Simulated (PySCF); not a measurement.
**Geometry relaxation of GeNH₅O₃**

- system: GeNH₅O₃
- method: PBE0-D3(BJ)/def2-SVP geometry optimisation, gas phase (PySCF 2.14.0)

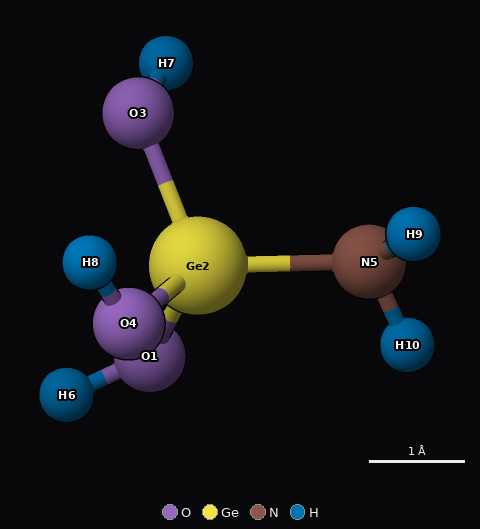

Fig. 1: The input geometry (ball-and-stick view, seen at a tilt; atoms are numbered from 1 in the order of the input). Sticks mark near contacts.

### Input
```
{"job": {"xc": "PBE0", "basis": "def2-SVP", "d3": "d3bj", "grid": 2, "kind": "geom", "shake": 0.01}, "charge": 0, "multiplicity": 1}
O     -0.068288     1.610945    -0.763844
Ge     0.095192     0.120821     0.045346
O      1.632619    -0.597739    -0.277889
O      0.145114     0.410176     1.759536
N     -1.218755    -0.925609    -0.619281
H      0.316460     2.396579    -0.352430
H      1.809452    -0.853213    -1.176684
H      0.840392    -0.018121     2.224478
H     -1.431807    -1.741631    -0.051720
H     -2.078827    -0.427792    -0.786039
```

The first line tells a small driver script what to run in PySCF; the rest is the geometry in Å.

Launch command:
```bash
OMP_NUM_THREADS=1 python <driver script> task.json out
```

### What the program printed
```
step   0  E = -2359.48828324  max force = 0.036027
step   1  E = -2359.49218769  max force = 0.017929
step   2  E = -2359.49325086  max force = 0.003840
step   3  E = -2359.49336426  max force = 0.000794
step   4  E = -2359.49339556  max force = 0.000861
step   5  E = -2359.49341561  max force = 0.000589
step   6  E = -2359.49342928  max force = 0.000539
step   7  E = -2359.49344023  max force = 0.000289
optimisation converged
```

### Trajectory as extended XYZ (Å, eV, eV/Å), 8 frames, from step=0 to step=7
```
10
Properties=species:S:1:pos:R:3:forces:R:3 step=0 energy=-64204.94649
O    -0.0683    1.6110   -0.7638   -0.3333   1.8526  -0.8337
Ge    0.0952    0.1208    0.0454   -0.3723  -1.0340   0.1254
O     1.6326   -0.5977   -0.2779    1.0784  -0.4238   0.5616
O     0.1451    0.4102    1.7595   -1.1154   0.7312   0.1553
N    -1.2188   -0.9256   -0.6193    0.1439  -0.2057   0.1867
H     0.3165    2.3966   -0.3524   -0.0806  -0.3755  -0.0093
H     1.8095   -0.8532   -1.1767   -0.0423  -0.1399  -0.5617
H     0.8404   -0.0181    2.2245    1.0145  -0.6269   0.5315
H    -1.4318   -1.7416   -0.0517    0.0617  -0.0288  -0.0308
H    -2.0788   -0.4278   -0.7860   -0.3547   0.2507  -0.1249
10
Properties=species:S:1:pos:R:3:forces:R:3 step=1 energy=-64205.05273
O    -0.1058    1.7762   -0.7463    0.0438  -0.9219   0.3455
Ge    0.0965    0.2041    0.0980    0.3831   0.5440  -0.0437
O     1.7011   -0.5538   -0.1560   -0.6183   0.2993   0.0867
O     0.0987    0.5086    1.8566    0.0547  -0.1417  -0.4582
N    -1.2295   -0.8230   -0.5752    0.0592   0.1024   0.0482
H     0.3386    2.4672   -0.2479    0.0706   0.1444   0.0804
H     1.8065   -0.8253   -1.0752    0.0074  -0.0245   0.0056
H     0.8700    0.0937    2.2639   -0.0285   0.0469  -0.0371
H    -1.4493   -1.6449   -0.0204   -0.0076  -0.0207  -0.0091
H    -2.0813   -0.2959   -0.7543    0.0358  -0.0281  -0.0183
10
Properties=species:S:1:pos:R:3:forces:R:3 step=2 energy=-64205.08166
O    -0.1026    1.7566   -0.7332    0.0704  -0.1905   0.1605
Ge    0.0957    0.2082    0.1013    0.0560   0.1974  -0.0592
O     1.6811   -0.5417   -0.1473   -0.1257   0.0530  -0.0458
O     0.1024    0.5096    1.8437    0.0265  -0.0566  -0.0403
N    -1.2220   -0.8199   -0.5757   -0.0185  -0.0039   0.0337
H     0.3394    2.4543   -0.2353   -0.0308   0.0225  -0.0422
H     1.7871   -0.8233   -1.0634    0.0348  -0.0317   0.0293
H     0.8814    0.1056    2.2448   -0.0087   0.0316   0.0116
H    -1.4436   -1.6452   -0.0263   -0.0088  -0.0011  -0.0265
H    -2.0734   -0.2975   -0.7654    0.0048  -0.0209  -0.0211
10
Properties=species:S:1:pos:R:3:forces:R:3 step=3 energy=-64205.08475
O    -0.1029    1.7536   -0.7239    0.0285   0.0250   0.0326
Ge    0.0955    0.2121    0.1040   -0.0355  -0.0066  -0.0191
O     1.6746   -0.5387   -0.1477    0.0145  -0.0013  -0.0408
O     0.1068    0.5075    1.8450    0.0004  -0.0271   0.0238
N    -1.2207   -0.8182   -0.5766    0.0022   0.0188   0.0363
H     0.3321    2.4605   -0.2336   -0.0269   0.0018  -0.0303
H     1.7857   -0.8343   -1.0584    0.0095  -0.0196   0.0247
H     0.8910    0.1146    2.2461    0.0005   0.0166   0.0028
H    -1.4436   -1.6488   -0.0361    0.0027  -0.0008  -0.0132
H    -2.0730   -0.3014   -0.7757    0.0040  -0.0067  -0.0166
10
Properties=species:S:1:pos:R:3:forces:R:3 step=4 energy=-64205.08560
O    -0.1056    1.7552   -0.7187    0.0049   0.0443  -0.0121
Ge    0.0956    0.2139    0.1057   -0.0174  -0.0385  -0.0003
O     1.6737   -0.5379   -0.1484    0.0329   0.0049  -0.0100
O     0.1080    0.5033    1.8477   -0.0121  -0.0151   0.0190
N    -1.2185   -0.8163   -0.5771   -0.0073   0.0153   0.0234
H     0.3220    2.4691   -0.2330   -0.0110  -0.0025  -0.0059
H     1.7856   -0.8464   -1.0544   -0.0079  -0.0129   0.0080
H     0.8970    0.1194    2.2479    0.0074   0.0078  -0.0031
H    -1.4414   -1.6506   -0.0431    0.0049  -0.0011  -0.0065
H    -2.0709   -0.3030   -0.7835    0.0056  -0.0022  -0.0125
10
Properties=species:S:1:pos:R:3:forces:R:3 step=5 energy=-64205.08614
O    -0.1095    1.7581   -0.7136   -0.0083   0.0216  -0.0303
Ge    0.0962    0.2153    0.1075   -0.0009  -0.0295   0.0065
O     1.6751   -0.5352   -0.1481    0.0272   0.0160   0.0120
O     0.1078    0.4972    1.8510   -0.0167  -0.0071   0.0080
N    -1.2153   -0.8145   -0.5785   -0.0083   0.0055   0.0092
H     0.3092    2.4776   -0.2293    0.0041  -0.0021   0.0152
H     1.7836   -0.8596   -1.0486   -0.0159  -0.0082  -0.0066
H     0.9038    0.1254    2.2483    0.0098   0.0025  -0.0058
H    -1.4383   -1.6528   -0.0512    0.0028  -0.0006  -0.0010
H    -2.0673   -0.3047   -0.7942    0.0060   0.0019  -0.0072
10
Properties=species:S:1:pos:R:3:forces:R:3 step=6 energy=-64205.08652
O    -0.1133    1.7608   -0.7089   -0.0096   0.0016  -0.0277
Ge    0.0967    0.2161    0.1090    0.0051  -0.0114   0.0080
O     1.6780   -0.5300   -0.1472    0.0154   0.0185   0.0152
O     0.1057    0.4908    1.8539   -0.0135  -0.0032   0.0000
N    -1.2115   -0.8138   -0.5809   -0.0030  -0.0062  -0.0017
H     0.2974    2.4826   -0.2217    0.0100  -0.0010   0.0215
H     1.7800   -0.8699   -1.0427   -0.0143  -0.0040  -0.0101
H     0.9098    0.1322    2.2472    0.0074   0.0005  -0.0047
H    -1.4352   -1.6552   -0.0592   -0.0014   0.0011   0.0023
H    -2.0622   -0.3067   -0.8063    0.0040   0.0040  -0.0027
10
Properties=species:S:1:pos:R:3:forces:R:3 step=7 energy=-64205.08681
O    -0.1169    1.7634   -0.7037   -0.0036  -0.0096  -0.0110
Ge    0.0969    0.2164    0.1104    0.0042   0.0070   0.0062
O     1.6823   -0.5217   -0.1462    0.0009   0.0122   0.0062
O     0.1012    0.4831    1.8567   -0.0056  -0.0018  -0.0050
N    -1.2066   -0.8147   -0.5849    0.0062  -0.0149  -0.0101
H     0.2862    2.4847   -0.2091    0.0076  -0.0006   0.0148
H     1.7753   -0.8773   -1.0367   -0.0057   0.0005  -0.0060
H     0.9146    0.1405    2.2455    0.0018   0.0000  -0.0009
H    -1.4325   -1.6581   -0.0677   -0.0059   0.0028   0.0052
H    -2.0552   -0.3094   -0.8212    0.0002   0.0044   0.0006
```

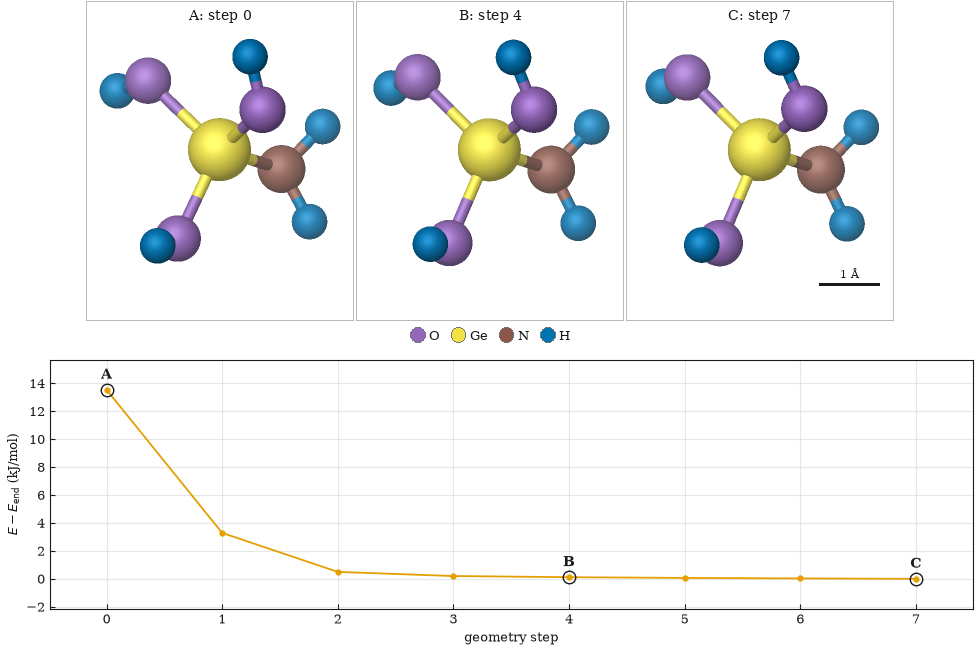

Fig. 2: Frames of the relaxation (ball-and-stick view, seen at a tilt) above the curves, on which the letters mark them (steps are counted from 0).

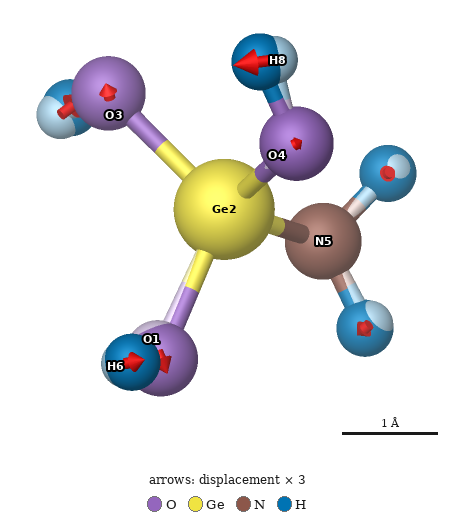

Fig. 3: Start (faint) and end (solid) with the displacements as red arrows, magnified 3 times (ball-and-stick view, seen at a tilt). The two geometries are laid on each other by the best rigid fit. H8 moves most after the best rigid fit: 0.15 Å. Largest moves by element: H 0.15 Å, O 0.09 Å, N 0.01 Å. Ge stays in place. Among the contacts that change: O1–Ge2 1.704 → 1.761 Å, Ge2–O3 1.728 → 1.768 Å, Ge2–O4 1.739 → 1.767 Å, O4–H8 0.940 → 0.964 Å. Among the angles that change: Ge2–O1–H6 118.1° → 111.7°, Ge2–O4–H8 115.7° → 110.3°, Ge2–O3–H7 117.0° → 112.0°. The energy falls by 13.5 kJ/mol in 7 geometry steps. The largest force component goes from 1.9 to 0.015 eV/Å. (Atoms are counted from 1 in the order of the input.)

### Key numbers

```csv
quantity,value
outcome,converged
total energy,−2359.493440 hartree
dipole moment,0.89 D
point group,C1
hardware,"1 CPU thread, shared host"
wall time,50 s
peak memory,0.6 GiB
```

Hardware used: one thread of Arm Neoverse V1. The machine was shared with other jobs.
